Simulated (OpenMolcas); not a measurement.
# HF/ANO-L-VTZP (PCM cyclohexane) run of BNH4 (BH2(NH2))

What is the vertical electron affinity of BNH4 (BH2(NH2)) at HF/ANO-L-VTZP (PCM cyclohexane)? 

The results are computed with OpenMolcas 26.06.

3 further runs of the same task are left out: 3 set aside as unsound or not needed.

### 1 Starting point

BNH4 has 6 atoms, charge 0, and is taken as a singlet. As SMILES, `[H]B([H])N`. Geometry: relaxed at GFN2-xTB.

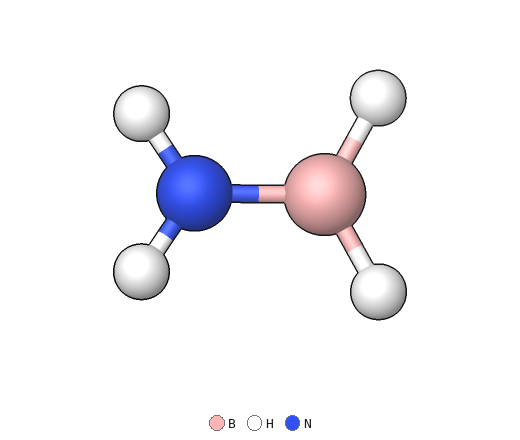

Viewed from a chosen angle; boron pink, hydrogen white, nitrogen blue.

### 2 Energy and forces at HF/ANO-L-VTZP (PCM cyclohexane)

mol.inp

```
* BH4N Hartree-Fock
>>> EXPORT MOLCAS_PRINT=2
&gateway
coord
6
angstrom
B        0.341950       0.595150       0.003650
H        1.330110       0.674300       0.627440
H       -0.078600       1.496820      -0.614110
N       -0.345390      -0.598720      -0.003870
H       -1.199300      -0.750580      -0.515060
H       -0.048780      -1.416960       0.501960
basis = ANO-L-VTZP
group = NoSym
rf-input
PCM-Model
Solvent=cyclohexane
End of RF-Input
&seward
&scf
prorbitals = 1 1
&alaska
```

Command:

```bash
$ export MOLCAS_MEM=1860
$ pymolcas mol.inp > mol.log
```

Standard output, shortened:

```text
--- Start Module: gateway ---
[...]
--- Stop Module: gateway /rc=_RC_ALL_IS_WELL_ ---
[...]
      Basis functions          116
[...]
--- Start Module: scf ---
[...]
       Convergence after  10 Iterations
[...]
::    Total SCF energy                                -81.5338968133
[...]
      Total spin, S                                     0.0000000000
[...]
      Total electronic charge=   16.000000
      Total            charge=   -0.000000
[...]
      Dipole Moment (debye):
      Origin of the operator (angstrom)=   -0.0368   -0.0629   -0.0005
                   X= -9.0859E-01               Y= -1.5759E+00               Z= -1.1170E-02           Total=  1.8191E+00
      Quadrupole Moment (debye*angstrom):
[...]
--- Stop Module: scf /rc=_RC_ALL_IS_WELL_ ---
[...]
--- Start Module: alaska ---
[...]
 *              Molecular gradients               *
 **************************************************
  Irreducible representation: a
 ------------------------------------------------------------------------------------------
                              X                       Y                       Z
 ------------------------------------------------------------------------------------------
  B1                1.99137147389505E-03    3.82515089917135E-03   -3.40607363356442E-05
  H2               -1.03552609277791E-02   -2.29335592273255E-03   -5.91824169816690E-03
  H3                3.31582046497658E-03   -9.89604922854426E-03    6.10513802049373E-03
  N4                1.30466136707095E-02    2.25393654612338E-02    1.67022853141782E-04
  H5               -1.04978201740342E-02   -3.32260158163289E-03   -5.83828024297550E-03
  H6                2.49027109754518E-03   -1.06724282451708E-02    5.71624271752369E-03
 ------------------------------------------------------------------------------------------
--- Stop Module: alaska /rc=_RC_ALL_IS_WELL_ ---
[...]
```

It took 58 s on 1 thread of Arm Neoverse V2, shared host; peak memory 0.71 GiB.

### 3 The doublet anion

mol.input

```
* BH4N Hartree-Fock

&gateway
 coord
 6
 angstrom
 B        0.341950       0.595150       0.003650
 H        1.330110       0.674300       0.627440
 H       -0.078600       1.496820      -0.614110
 N       -0.345390      -0.598720      -0.003870
 H       -1.199300      -0.750580      -0.515060
 H       -0.048780      -1.416960       0.501960
 basis=ANO-L-VTZP
 group=NoSym
 rf-input
 PCM-Model
 Solvent=cyclohexane
 End of RF-Input

&seward

&scf
 uhf
 charge=-1
 spin=2
 prorbitals=1 1

&alaska
```

Command:

```bash
$ export MOLCAS_MEM=1860
$ pymolcas mol.input > mol.log
```

Standard output, shortened:

```text
--- Start Module: gateway ---
[...]
--- Stop Module: gateway /rc=_RC_ALL_IS_WELL_ ---
[...]
      Basis functions          116
[...]
--- Start Module: scf ---
[...]
       Convergence after  24 Iterations
[...]
::    Total SCF energy                                -81.5150969428
[...]
      Total spin, S                                     0.5002454189
[...]
      Total electronic charge=   17.000000
      Total            charge=   -1.000000
[...]
      Dipole Moment (debye):
      Origin of the operator (angstrom)=   -0.0368   -0.0629   -0.0005
                   X=  3.2772E+00               Y=  5.6500E+00               Z=  4.9560E-02           Total=  6.5318E+00
      Center of Charge (angstrom)
[...]
--- Stop Module: scf /rc=_RC_ALL_IS_WELL_ ---
[...]
--- Start Module: alaska ---
[...]
 *              Molecular gradients               *
 **************************************************
  Irreducible representation: a
 ------------------------------------------------------------------------------------------
                              X                       Y                       Z
 ------------------------------------------------------------------------------------------
  B1                7.07491296484175E-03    1.25789144352928E-02    2.99326437801541E-05
  H2               -1.10461837908109E-02   -4.23713531942127E-03   -5.71683780160770E-03
  H3                1.97938496418615E-03   -1.14960586188024E-02    5.84060176015999E-03
  N4                5.60866694190132E-03    9.63918780690509E-03    9.82467054204475E-05
  H5               -8.65248816922159E-03   -9.17054576824006E-04   -5.55331995882646E-03
  H6                3.62806825141138E-03   -7.85799290220379E-03    5.35951586266847E-03
 ------------------------------------------------------------------------------------------
--- Stop Module: alaska /rc=_RC_ALL_IS_WELL_ ---
[...]
```

Run time: 72 s. Hardware: 1 thread of Arm Neoverse V2, shared host; peak memory 0.71 GiB.

### 4 Summary of results

Level: HF/ANO-L-VTZP (PCM cyclohexane).

| quantity | value |
| --- | --- |
| singlet BNH4: total energy | -81.53390 Eh |
| singlet BNH4: dipole moment | 1.82 D |
| singlet BNH4: HOMO energy | -11.85 eV |
| singlet BNH4: LUMO energy | 1.05 eV |
| singlet BNH4: HOMO–LUMO gap | 12.91 eV |
| singlet BNH4: largest force on an atom | 1.339 eV/Å |
| doublet anion: total energy | -81.51510 Eh |
| doublet anion: HOMO energy (highest over α and β) | -0.24 eV |
| doublet anion: LUMO energy (lowest over α and β) | 2.48 eV |
| doublet anion: ⟨S²⟩ | 0.750 |
| vertical electron affinity (to the doublet anion) | -0.512 eV |

What this shows: The anion lies 0.51 eV (11.8 kcal/mol) above the neutral: the electron isn't bound at this level, and such a value depends on the basis. Without diffuse functions anions come out too high. Hartree–Fock misses the correlation that binds many anions. The largest force (singlet BNH4) is 1.34 eV/Å: the shape isn't a stationary point for this species at this level. Mulliken charges (doublet anion) run from -1.58 on B1 to +0.22 on H3; they depend strongly on the basis.
